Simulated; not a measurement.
CH4ClGeLi

Input

```
crystal:
  periodic: [false, false, false]
  atoms:
    - {symbol: C, position_ang: [1.142335, 1.281693, -2.239707]}
    - {symbol: Cl, position_ang: [-1.802047, 0.011521, -1.043708]}
    - {symbol: Ge, position_ang: [-0.206982, 1.941754, -0.922448]}
    - {symbol: Li, position_ang: [-2.641416, 1.993587, -1.236532]}
    - {symbol: H, position_ang: [0.501912, 1.507375, 0.418872]}
    - {symbol: H, position_ang: [2.027078, 1.940041, -2.194383]}
    - {symbol: H, position_ang: [0.741065, 1.308935, -3.263552]}
    - {symbol: H, position_ang: [1.461028, 0.256861, -1.999411]}
basis:
  gaussian:
    orbitals: def2-TZVPD
hamiltonian:
  xc: {name: PBE0}
output: {forces: true, orbitals: {seedname: orbitals}}
```

Command:

```sh
dft run input.yaml --threads 2 --pin off --max-ram 4350MiB --events-out events.jsonl --progress --plain --runs-dir runs
```

Geometry: B3LYP-D3(BJ)/def2-SVP.

The calculation used an electronic-structure code, isolated molecule in a Gaussian basis; Kohn-Sham density functional theory, functional PBE0.

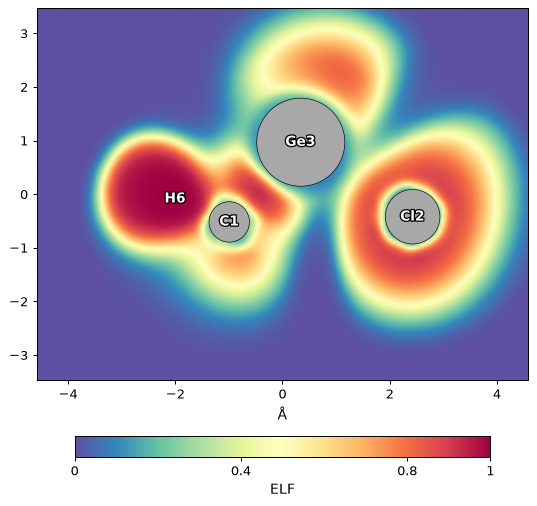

Figure 1. Electron localisation function on the plane of atoms C1, Ge3 and Cl2. Grey discs cover the atomic cores.

> Read the bonding off the picture.

- The plane passes through C, Cl, Ge and H nuclei.
- C–Ge (2.00 Å): the ELF peaks at about 0.90 in the valence shell of C, 0.7 Å from its nucleus, and is about 0.75 at the midpoint.
- Ge–Cl (2.51 Å): the ELF peaks at about 0.85 in the valence shell of Cl, 0.8 Å from its nucleus, and is about 0.50 at the midpoint.
- C–H (1.10 Å): the ELF climbs to about 1 towards the hydrogen, as it does in any bond to H: an ordinary covalent bond to hydrogen.

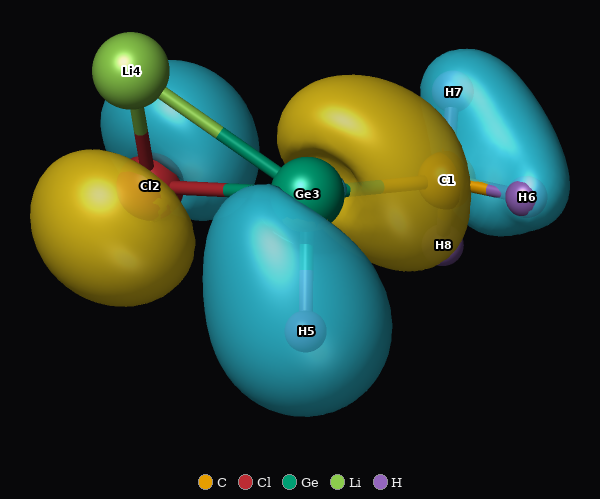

Figure 2. The HOMO−1 at ±0.1 Å⁻³ᐟ² (yellow and cyan are the two phases), seen at a tilt.

> Where does this orbital lie, and at what energy?

It lies mainly on Cl2 (about 30 %), Ge3 (about 25 %), C1 (about 20 %) and H5 (about 15 %). Its energy is −7.78 eV.

Timing: the run behind this (8 atoms in its input) took 5.7 s of wall time on 2 threads of Intel Xeon at 2.7 GHz. The host was shared, so the time is rough. The program was a development build.
